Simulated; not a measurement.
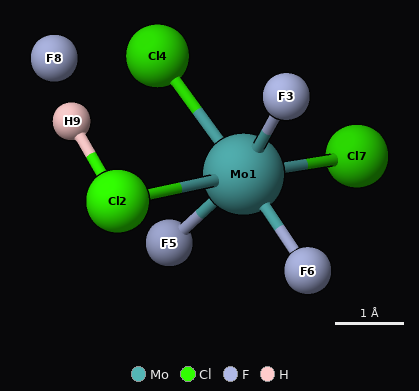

The starting structure (ball-and-stick view, seen at a tilt; atoms are numbered from 1 in the order of the input). Sticks mark near contacts.

# Molecular dynamics of MoHCl₃F₄ (part 1 of 2)

MoHCl₃F₄, computed with RHF/def2-SVP.

It belongs to a series of runs on one base structure; here: dynamics from the highest image of the converged band. Figures and captions count atoms from 1; the log counts them from 0 in places.

The input
```yaml
crystal:
  periodic: [false, false, false]
  atoms:
    - { symbol: Mo, position_ang: [0.103214, -0.190864, -0.274717] }
    - { symbol: Cl, position_ang: [0.446849, -0.145319, 2.338158] }
    - { symbol: F, position_ang: [1.897195, -0.33924, -0.274378] }
    - { symbol: Cl, position_ang: [0.472788, 2.052851, -0.218716] }
    - { symbol: F, position_ang: [-1.588926, 0.223713, 0.178393] }
    - { symbol: F, position_ang: [-0.180068, -1.999068, -0.215998] }
    - { symbol: Cl, position_ang: [-0.213946, -0.332146, -2.550451] }
    - { symbol: F, position_ang: [0.772624, 2.413608, 1.672103] }
    - { symbol: H, position_ang: [0.659969, 1.324965, 2.157904] }
basis:
  gaussian: { orbitals: def2-SVP }
hamiltonian:
  xc: hf
md:
  timestep: 0.5
  n_steps: 99
  ensemble: nve
  temperature: 100.0
  initial_velocities: maxwell_boltzmann
  seed: 10360
```

Run on 4 threads of Intel Xeon @ 2.50GHz (Skylake/Cascade Lake), 32 GiB of memory available, shared host.

Command:
```bash
dft run input.yaml --threads 4 --pin off --max-ram 5120MiB --backend cpu --events-out ev --progress --plain --runs-dir out
```

What the program printed
```
Engine: dft, x86_64-unknown-linux-gnu
Functional definition: HF
  exchange = exact_x
  correlation = 0
1494 factors; integrals over basis functions are off by at most 4.8e-4 eV
mean field evaluation 1: about -50147.1573 eV, gradient 8.4e1 eV
mean field evaluation 2: about -50147.4766 eV, gradient 8.4e1 eV
mean field evaluation 4: about -50159.9415 eV, gradient 4.8e1 eV
mean field evaluation 8: about -50164.6550 eV, gradient 3.7e0 eV
mean field evaluation 16: about -50164.9166 eV, gradient 7.9e-3 eV
mean field evaluation 32: about -50155.9675 eV, gradient 5.1e1 eV
mean field evaluation 64: about -50160.4066 eV, gradient 7.7e-1 eV
mean field evaluation 96: about -50164.9090 eV, gradient 1.7e0 eV
mean field -50164.91656558 eV, -1843.5266807832 hartree, gradient 1.2e-5 eV, S^2 0.000000; 0 other end points of the search recorded, 0 dependent functions left out
the calculation of the forces begins
reference -50164.91656558 eV, -1843.5266807832 hartree; 51, 51 occupied and 95, 95 virtual orbitals, 1494 factors
md step     0: t =     0.00 fs  T =   100.0 K  F+E_penalty+E_count = -50164.91656558 eV  E_kin = 0.090482 eV  conserved = -50164.82608358 eV  (146 SCF iters)
these checks for a lower state are left out or cut short: starts, cluster_reference, orbital_swaps, neighbouring_geometries, increment
1494 factors; integrals over basis functions are off by at most 4.8e-4 eV
mean field -50164.91654543 eV, -1843.5266800427 hartree, gradient 1.4e-5 eV, S^2 0.000000; 0 other end points of the search recorded, 0 dependent functions left out
the calculation of the forces begins
reference -50164.91654543 eV, -1843.5266800427 hartree; 51, 51 occupied and 95, 95 virtual orbitals, 1494 factors
md step     1: t =     0.50 fs  T =   100.0 K  F+E_penalty+E_count = -50164.91654543 eV  E_kin = 0.090464 eV  conserved = -50164.82608122 eV  (66 SCF iters)
[... from here on the SCF iterations and repeated set-up lines of each step are left out, up to the last step ...]
md step     2: t =     1.00 fs  T =    99.9 K  F+E_penalty+E_count = -50164.91647990 eV  E_kin = 0.090404 eV  conserved = -50164.82607621 eV  (65 SCF iters)
md step     3: t =     1.50 fs  T =    99.9 K  F+E_penalty+E_count = -50164.91645631 eV  E_kin = 0.090389 eV  conserved = -50164.82606701 eV  (68 SCF iters)
md step     4: t =     2.00 fs  T =   100.1 K  F+E_penalty+E_count = -50164.91662260 eV  E_kin = 0.090569 eV  conserved = -50164.82605339 eV  (69 SCF iters)
md step     5: t =     2.50 fs  T =   100.8 K  F+E_penalty+E_count = -50164.91719770 eV  E_kin = 0.091163 eV  conserved = -50164.82603424 eV  (69 SCF iters)
md step     6: t =     3.00 fs  T =   102.2 K  F+E_penalty+E_count = -50164.91849018 eV  E_kin = 0.092482 eV  conserved = -50164.82600817 eV  (66 SCF iters)
md step     7: t =     3.50 fs  T =   104.9 K  F+E_penalty+E_count = -50164.92092142 eV  E_kin = 0.094948 eV  conserved = -50164.82597360 eV  (66 SCF iters)
md step     8: t =     4.00 fs  T =   109.5 K  F+E_penalty+E_count = -50164.92505233 eV  E_kin = 0.099123 eV  conserved = -50164.82592931 eV  (63 SCF iters)
md step     9: t =     4.50 fs  T =   116.9 K  F+E_penalty+E_count = -50164.93160705 eV  E_kin = 0.105732 eV  conserved = -50164.82587478 eV  (66 SCF iters)
md step    10: t =     5.00 fs  T =   127.8 K  F+E_penalty+E_count = -50164.94148320 eV  E_kin = 0.115671 eV  conserved = -50164.82581255 eV  (65 SCF iters)
md step    11: t =     5.50 fs  T =   143.6 K  F+E_penalty+E_count = -50164.95572242 eV  E_kin = 0.129971 eV  conserved = -50164.82575098 eV  (67 SCF iters)
md step    12: t =     6.00 fs  T =   165.4 K  F+E_penalty+E_count = -50164.97539995 eV  E_kin = 0.149693 eV  conserved = -50164.82570687 eV  (85 SCF iters)
md step    13: t =     6.50 fs  T =   194.1 K  F+E_penalty+E_count = -50165.00138189 eV  E_kin = 0.175671 eV  conserved = -50164.82571139 eV  (69 SCF iters)
md step    14: t =     7.00 fs  T =   230.0 K  F+E_penalty+E_count = -50165.03388889 eV  E_kin = 0.208080 eV  conserved = -50164.82580910 eV  (68 SCF iters)
md step    15: t =     7.50 fs  T =   271.7 K  F+E_penalty+E_count = -50165.07187213 eV  E_kin = 0.245823 eV  conserved = -50164.82604902 eV  (68 SCF iters)
md step    16: t =     8.00 fs  T =   316.0 K  F+E_penalty+E_count = -50165.11235201 eV  E_kin = 0.285896 eV  conserved = -50164.82645597 eV  (82 SCF iters)
md step    17: t =     8.50 fs  T =   357.2 K  F+E_penalty+E_count = -50165.15014695 eV  E_kin = 0.323164 eV  conserved = -50164.82698252 eV  (86 SCF iters)
md step    18: t =     9.00 fs  T =   388.2 K  F+E_penalty+E_count = -50165.17869733 eV  E_kin = 0.351239 eV  conserved = -50164.82745803 eV  (90 SCF iters)
md step    19: t =     9.50 fs  T =   403.5 K  F+E_penalty+E_count = -50165.19265820 eV  E_kin = 0.365062 eV  conserved = -50164.82759617 eV  (68 SCF iters)
md step    20: t =    10.00 fs  T =   403.3 K  F+E_penalty+E_count = -50165.19203839 eV  E_kin = 0.364907 eV  conserved = -50164.82713138 eV  (82 SCF iters)
md step    21: t =    10.50 fs  T =   397.5 K  F+E_penalty+E_count = -50165.18574945 eV  E_kin = 0.359661 eV  conserved = -50164.82608831 eV  (83 SCF iters)
md step    22: t =    11.00 fs  T =   404.2 K  F+E_penalty+E_count = -50165.19071021 eV  E_kin = 0.365740 eV  conserved = -50164.82496980 eV  (84 SCF iters)
md step    23: t =    11.50 fs  T =   441.7 K  F+E_penalty+E_count = -50165.22414860 eV  E_kin = 0.399626 eV  conserved = -50164.82452307 eV  (82 SCF iters)
md step    24: t =    12.00 fs  T =   516.8 K  F+E_penalty+E_count = -50165.29277028 eV  E_kin = 0.467651 eV  conserved = -50164.82511960 eV  (82 SCF iters)
md step    25: t =    12.50 fs  T =   620.2 K  F+E_penalty+E_count = -50165.38752250 eV  E_kin = 0.561128 eV  conserved = -50164.82639461 eV  (84 SCF iters)
md step    26: t =    13.00 fs  T =   730.9 K  F+E_penalty+E_count = -50165.48888520 eV  E_kin = 0.661291 eV  conserved = -50164.82759463 eV  (83 SCF iters)
md step    27: t =    13.50 fs  T =   828.6 K  F+E_penalty+E_count = -50165.57792240 eV  E_kin = 0.749731 eV  conserved = -50164.82819157 eV  (82 SCF iters)
md step    28: t =    14.00 fs  T =   902.2 K  F+E_penalty+E_count = -50165.64444144 eV  E_kin = 0.816321 eV  conserved = -50164.82812003 eV  (80 SCF iters)
md step    29: t =    14.50 fs  T =   951.4 K  F+E_penalty+E_count = -50165.68849119 eV  E_kin = 0.860882 eV  conserved = -50164.82760887 eV  (79 SCF iters)
md step    30: t =    15.00 fs  T =   984.0 K  F+E_penalty+E_count = -50165.71726237 eV  E_kin = 0.890327 eV  conserved = -50164.82693531 eV  (80 SCF iters)
md step    31: t =    15.50 fs  T =  1010.8 K  F+E_penalty+E_count = -50165.74092700 eV  E_kin = 0.914627 eV  conserved = -50164.82629955 eV  (80 SCF iters)
md step    32: t =    16.00 fs  T =  1042.9 K  F+E_penalty+E_count = -50165.76942835 eV  E_kin = 0.943614 eV  conserved = -50164.82581409 eV  (80 SCF iters)
md step    33: t =    16.50 fs  T =  1088.6 K  F+E_penalty+E_count = -50165.81055899 eV  E_kin = 0.985024 eV  conserved = -50164.82553523 eV  (80 SCF iters)
md step    34: t =    17.00 fs  T =  1153.2 K  F+E_penalty+E_count = -50165.86896996 eV  E_kin = 1.043440 eV  conserved = -50164.82552965 eV  (78 SCF iters)
md step    35: t =    17.50 fs  T =  1237.5 K  F+E_penalty+E_count = -50165.94545442 eV  E_kin = 1.119707 eV  conserved = -50164.82574699 eV  (78 SCF iters)
md step    36: t =    18.00 fs  T =  1337.9 K  F+E_penalty+E_count = -50166.03682418 eV  E_kin = 1.210595 eV  conserved = -50164.82622924 eV  (79 SCF iters)
md step    37: t =    18.50 fs  T =  1446.4 K  F+E_penalty+E_count = -50166.13574181 eV  E_kin = 1.308749 eV  conserved = -50164.82699271 eV  (174 SCF iters)
md step    38: t =    19.00 fs  T =  1550.8 K  F+E_penalty+E_count = -50166.23105832 eV  E_kin = 1.403180 eV  conserved = -50164.82787838 eV  (78 SCF iters)
md step    39: t =    19.50 fs  T =  1636.5 K  F+E_penalty+E_count = -50166.30950135 eV  E_kin = 1.480760 eV  conserved = -50164.82874100 eV  (78 SCF iters)
md step    40: t =    20.00 fs  T =  1690.1 K  F+E_penalty+E_count = -50166.35851811 eV  E_kin = 1.529235 eV  conserved = -50164.82928319 eV  (78 SCF iters)
md step    41: t =    20.50 fs  T =  1703.9 K  F+E_penalty+E_count = -50166.37091365 eV  E_kin = 1.541743 eV  conserved = -50164.82917088 eV  (78 SCF iters)
md step    42: t =    21.00 fs  T =  1681.5 K  F+E_penalty+E_count = -50166.34969672 eV  E_kin = 1.521433 eV  conserved = -50164.82826414 eV  (77 SCF iters)
md step    43: t =    21.50 fs  T =  1638.8 K  F+E_penalty+E_count = -50166.30969179 eV  E_kin = 1.482791 eV  conserved = -50164.82690087 eV  (76 SCF iters)
md step    44: t =    22.00 fs  T =  1598.3 K  F+E_penalty+E_count = -50166.27205241 eV  E_kin = 1.446168 eV  conserved = -50164.82588448 eV  (77 SCF iters)
md step    45: t =    22.50 fs  T =  1576.5 K  F+E_penalty+E_count = -50166.25235910 eV  E_kin = 1.426436 eV  conserved = -50164.82592299 eV  (74 SCF iters)
md step    46: t =    23.00 fs  T =  1573.2 K  F+E_penalty+E_count = -50166.25043992 eV  E_kin = 1.423465 eV  conserved = -50164.82697471 eV  (80 SCF iters)
md step    47: t =    23.50 fs  T =  1572.3 K  F+E_penalty+E_count = -50166.25093591 eV  E_kin = 1.422648 eV  conserved = -50164.82828837 eV  (78 SCF iters)
md step    48: t =    24.00 fs  T =  1552.8 K  F+E_penalty+E_count = -50166.23407813 eV  E_kin = 1.404992 eV  conserved = -50164.82908599 eV  (76 SCF iters)
md step    49: t =    24.50 fs  T =  1501.1 K  F+E_penalty+E_count = -50166.18726656 eV  E_kin = 1.358191 eV  conserved = -50164.82907553 eV  (73 SCF iters)
md step    50: t =    25.00 fs  T =  1416.3 K  F+E_penalty+E_count = -50166.10991790 eV  E_kin = 1.281497 eV  conserved = -50164.82842093 eV  (73 SCF iters)
md step    51: t =    25.50 fs  T =  1308.6 K  F+E_penalty+E_count = -50166.01150811 eV  E_kin = 1.184055 eV  conserved = -50164.82745349 eV  (78 SCF iters)
md step    52: t =    26.00 fs  T =  1193.9 K  F+E_penalty+E_count = -50165.90676957 eV  E_kin = 1.080297 eV  conserved = -50164.82647293 eV  (76 SCF iters)
md step    53: t =    26.50 fs  T =  1089.2 K  F+E_penalty+E_count = -50165.81119376 eV  E_kin = 0.985567 eV  conserved = -50164.82562680 eV  (78 SCF iters)
md step    54: t =    27.00 fs  T =  1009.2 K  F+E_penalty+E_count = -50165.73819788 eV  E_kin = 0.913178 eV  conserved = -50164.82501967 eV  (75 SCF iters)
md step    55: t =    27.50 fs  T =   964.6 K  F+E_penalty+E_count = -50165.69748355 eV  E_kin = 0.872791 eV  conserved = -50164.82469291 eV  (77 SCF iters)
md step    56: t =    28.00 fs  T =   961.1 K  F+E_penalty+E_count = -50165.69427306 eV  E_kin = 0.869605 eV  conserved = -50164.82466837 eV  (75 SCF iters)
md step    57: t =    28.50 fs  T =   999.1 K  F+E_penalty+E_count = -50165.72892233 eV  E_kin = 0.903965 eV  conserved = -50164.82495772 eV  (75 SCF iters)
md step    58: t =    29.00 fs  T =  1073.4 K  F+E_penalty+E_count = -50165.79677579 eV  E_kin = 0.971220 eV  conserved = -50164.82555533 eV  (77 SCF iters)
md step    59: t =    29.50 fs  T =  1173.7 K  F+E_penalty+E_count = -50165.88837555 eV  E_kin = 1.061962 eV  conserved = -50164.82641364 eV  (79 SCF iters)
md step    60: t =    30.00 fs  T =  1285.3 K  F+E_penalty+E_count = -50165.99039598 eV  E_kin = 1.162992 eV  conserved = -50164.82740380 eV  (79 SCF iters)
md step    61: t =    30.50 fs  T =  1392.1 K  F+E_penalty+E_count = -50166.08786878 eV  E_kin = 1.259591 eV  conserved = -50164.82827760 eV  (77 SCF iters)
md step    62: t =    31.00 fs  T =  1480.4 K  F+E_penalty+E_count = -50166.16815885 eV  E_kin = 1.339474 eV  conserved = -50164.82868436 eV  (76 SCF iters)
md step    63: t =    31.50 fs  T =  1545.0 K  F+E_penalty+E_count = -50166.22623482 eV  E_kin = 1.397929 eV  conserved = -50164.82830573 eV  (78 SCF iters)
md step    64: t =    32.00 fs  T =  1593.3 K  F+E_penalty+E_count = -50166.26890196 eV  E_kin = 1.441693 eV  conserved = -50164.82720866 eV  (79 SCF iters)
md step    65: t =    32.50 fs  T =  1644.0 K  F+E_penalty+E_count = -50166.31349202 eV  E_kin = 1.487517 eV  conserved = -50164.82597499 eV  (78 SCF iters)
md step    66: t =    33.00 fs  T =  1716.5 K  F+E_penalty+E_count = -50166.37864201 eV  E_kin = 1.553153 eV  conserved = -50164.82548928 eV  (77 SCF iters)
md step    67: t =    33.50 fs  T =  1818.2 K  F+E_penalty+E_count = -50166.47130018 eV  E_kin = 1.645115 eV  conserved = -50164.82618561 eV  (78 SCF iters)
md step    68: t =    34.00 fs  T =  1937.2 K  F+E_penalty+E_count = -50166.58047964 eV  E_kin = 1.752855 eV  conserved = -50164.82762445 eV  (78 SCF iters)
md step    69: t =    34.50 fs  T =  2049.7 K  F+E_penalty+E_count = -50166.68357612 eV  E_kin = 1.854653 eV  conserved = -50164.82892278 eV  (78 SCF iters)
md step    70: t =    35.00 fs  T =  2132.9 K  F+E_penalty+E_count = -50166.75935394 eV  E_kin = 1.929867 eV  conserved = -50164.82948689 eV  (78 SCF iters)
md step    71: t =    35.50 fs  T =  2175.0 K  F+E_penalty+E_count = -50166.79722878 eV  E_kin = 1.967956 eV  conserved = -50164.82927288 eV  (78 SCF iters)
md step    72: t =    36.00 fs  T =  2177.3 K  F+E_penalty+E_count = -50166.79859908 eV  E_kin = 1.970028 eV  conserved = -50164.82857068 eV  (78 SCF iters)
md step    73: t =    36.50 fs  T =  2149.8 K  F+E_penalty+E_count = -50166.77290202 eV  E_kin = 1.945191 eV  conserved = -50164.82771125 eV  (77 SCF iters)
md step    74: t =    37.00 fs  T =  2106.2 K  F+E_penalty+E_count = -50166.73264212 eV  E_kin = 1.905711 eV  conserved = -50164.82693088 eV  (76 SCF iters)
md step    75: t =    37.50 fs  T =  2059.4 K  F+E_penalty+E_count = -50166.68968085 eV  E_kin = 1.863353 eV  conserved = -50164.82632791 eV  (77 SCF iters)
md step    76: t =    38.00 fs  T =  2019.5 K  F+E_penalty+E_count = -50166.65327792 eV  E_kin = 1.827326 eV  conserved = -50164.82595208 eV  (76 SCF iters)
md step    77: t =    38.50 fs  T =  1993.1 K  F+E_penalty+E_count = -50166.62921552 eV  E_kin = 1.803403 eV  conserved = -50164.82581242 eV  (76 SCF iters)
md step    78: t =    39.00 fs  T =  1982.3 K  F+E_penalty+E_count = -50166.61954346 eV  E_kin = 1.793633 eV  conserved = -50164.82591019 eV  (77 SCF iters)
md step    79: t =    39.50 fs  T =  1985.2 K  F+E_penalty+E_count = -50166.62250883 eV  E_kin = 1.796293 eV  conserved = -50164.82621593 eV  (76 SCF iters)
md step    80: t =    40.00 fs  T =  1996.0 K  F+E_penalty+E_count = -50166.63277003 eV  E_kin = 1.806009 eV  conserved = -50164.82676149 eV  (77 SCF iters)
md step    81: t =    40.50 fs  T =  2005.1 K  F+E_penalty+E_count = -50166.64171834 eV  E_kin = 1.814271 eV  conserved = -50164.82744745 eV  (78 SCF iters)
md step    82: t =    41.00 fs  T =  2001.3 K  F+E_penalty+E_count = -50166.63892494 eV  E_kin = 1.810819 eV  conserved = -50164.82810604 eV  (78 SCF iters)
md step    83: t =    41.50 fs  T =  1974.4 K  F+E_penalty+E_count = -50166.61489088 eV  E_kin = 1.786435 eV  conserved = -50164.82845597 eV  (262 SCF iters)
md step    84: t =    42.00 fs  T =  1920.0 K  F+E_penalty+E_count = -50166.56538917 eV  E_kin = 1.737210 eV  conserved = -50164.82817922 eV  (80 SCF iters)
md step    85: t =    42.50 fs  T =  1844.4 K  F+E_penalty+E_count = -50166.49603527 eV  E_kin = 1.668889 eV  conserved = -50164.82714637 eV  (80 SCF iters)
md step    86: t =    43.00 fs  T =  1766.0 K  F+E_penalty+E_count = -50166.42364533 eV  E_kin = 1.597939 eV  conserved = -50164.82570608 eV  (83 SCF iters)
md step    87: t =    43.50 fs  T =  1708.5 K  F+E_penalty+E_count = -50166.37051995 eV  E_kin = 1.545855 eV  conserved = -50164.82466451 eV  (79 SCF iters)
md step    88: t =    44.00 fs  T =  1688.4 K  F+E_penalty+E_count = -50166.35241164 eV  E_kin = 1.527683 eV  conserved = -50164.82472862 eV  (78 SCF iters)
md step    89: t =    44.50 fs  T =  1704.8 K  F+E_penalty+E_count = -50166.36834546 eV  E_kin = 1.542493 eV  conserved = -50164.82585230 eV  (82 SCF iters)
md step    90: t =    45.00 fs  T =  1739.6 K  F+E_penalty+E_count = -50166.40131537 eV  E_kin = 1.574038 eV  conserved = -50164.82727704 eV  (81 SCF iters)
md step    91: t =    45.50 fs  T =  1769.4 K  F+E_penalty+E_count = -50166.42924923 eV  E_kin = 1.601028 eV  conserved = -50164.82822102 eV  (85 SCF iters)
md step    92: t =    46.00 fs  T =  1777.5 K  F+E_penalty+E_count = -50166.43672627 eV  E_kin = 1.608336 eV  conserved = -50164.82839061 eV  (87 SCF iters)
md step    93: t =    46.50 fs  T =  1759.4 K  F+E_penalty+E_count = -50166.41989316 eV  E_kin = 1.591945 eV  conserved = -50164.82794812 eV  (79 SCF iters)
md step    94: t =    47.00 fs  T =  1721.2 K  F+E_penalty+E_count = -50166.38455449 eV  E_kin = 1.557337 eV  conserved = -50164.82721733 eV  (81 SCF iters)
md step    95: t =    47.50 fs  T =  1674.4 K  F+E_penalty+E_count = -50166.34146443 eV  E_kin = 1.514995 eV  conserved = -50164.82646927 eV  (85 SCF iters)
md step    96: t =    48.00 fs  T =  1631.5 K  F+E_penalty+E_count = -50166.30209697 eV  E_kin = 1.476236 eV  conserved = -50164.82586101 eV  (82 SCF iters)
md step    97: t =    48.50 fs  T =  1603.2 K  F+E_penalty+E_count = -50166.27603029 eV  E_kin = 1.450573 eV  conserved = -50164.82545751 eV  (85 SCF iters)
md step    98: t =    49.00 fs  T =  1596.4 K  F+E_penalty+E_count = -50166.26973586 eV  E_kin = 1.444461 eV  conserved = -50164.82527481 eV  (83 SCF iters)
these checks for a lower state are left out or cut short: starts, cluster_reference, orbital_swaps, neighbouring_geometries, increment
1495 factors; integrals over basis functions are off by at most 5.4e-4 eV
mean field -50166.28614934 eV, -1843.5770120582 hartree, gradient 2.6e-5 eV, S^2 0.000000; 0 other end points of the search recorded, 0 dependent functions left out
the calculation of the forces begins
reference -50166.28614934 eV, -1843.5770120582 hartree; 51, 51 occupied and 95, 95 virtual orbitals, 1495 factors
1495 factors; integrals over basis functions are off by at most 5.4e-4 eV
mean field evaluation 1248: about -50166.2861 eV, gradient 2.6e-5 eV
mean field evaluation 1280: about -50162.6803 eV, gradient 4.1e0 eV
mean field evaluation 1312: about -50164.4777 eV, gradient 1.9e0 eV
mean field evaluation 1344: about -50155.0096 eV, gradient 9.9e0 eV
mean field evaluation 1376: about -50149.4436 eV, gradient 9.2e0 eV
mean field evaluation 1408: about -50162.6032 eV, gradient 3.2e1 eV
mean field -50166.28614934 eV, -1843.5770120582 hartree, gradient 2.6e-5 eV, S^2 0.000000; 2 other end points of the search recorded, 0 dependent functions left out
the calculation of the forces begins
reference -50166.28614934 eV, -1843.5770120582 hartree; 51, 51 occupied and 95, 95 virtual orbitals, 1495 factors
md step    99: t =    49.50 fs  T =  1614.5 K  F+E_penalty+E_count = -50166.28614934 eV  E_kin = 1.460866 eV  conserved = -50164.82528306 eV  (302 SCF iters)
```

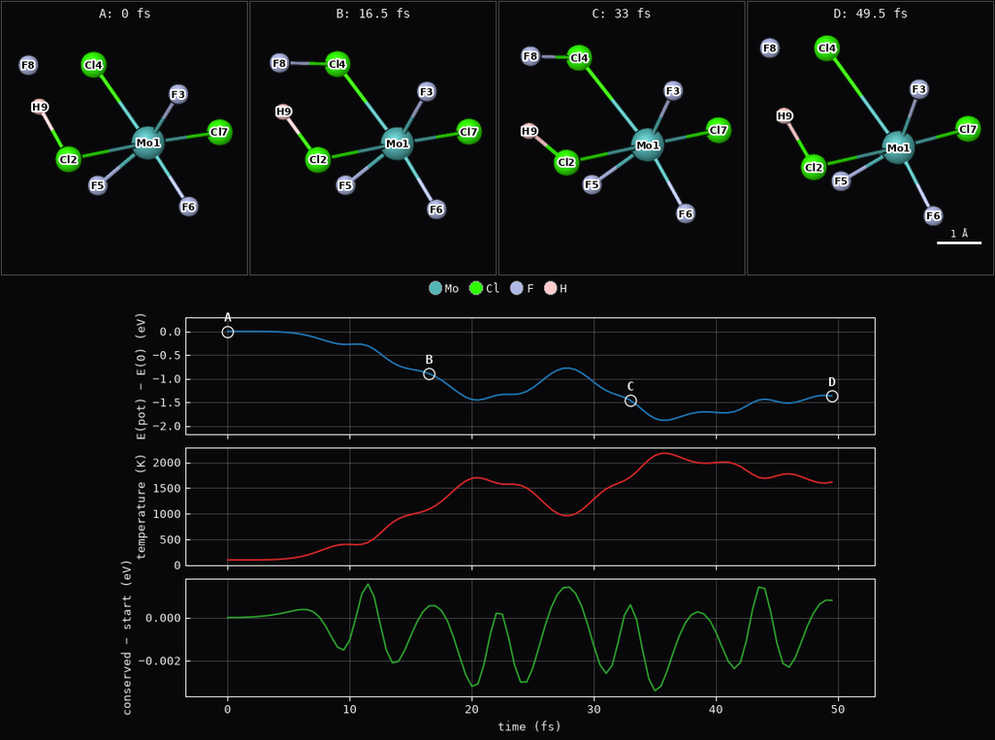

Frames of the molecular dynamics (ball-and-stick, seen at a tilt) above the curves, on which the letters mark them. The trajectory kept here has 100 frames over 49.5 fs. The temperature starts at 100 K, ranges from 100 to 2177 K and averages 1679 K over the second half. The potential energy ends 1.370 eV below its first value. The conserved quantity stays within 0.005 eV. After an unweighted best fit of the last frame on the first, the root-mean-square displacement is 0.45 Å, and H9 has moved furthest (0.96 Å).

Timing: the run behind this (9 atoms in its input) took 5.3 min of wall time on 4 threads of Intel Xeon Platinum 8259CL (Skylake/Cascade Lake). The machine was shared, and the program was a development build.
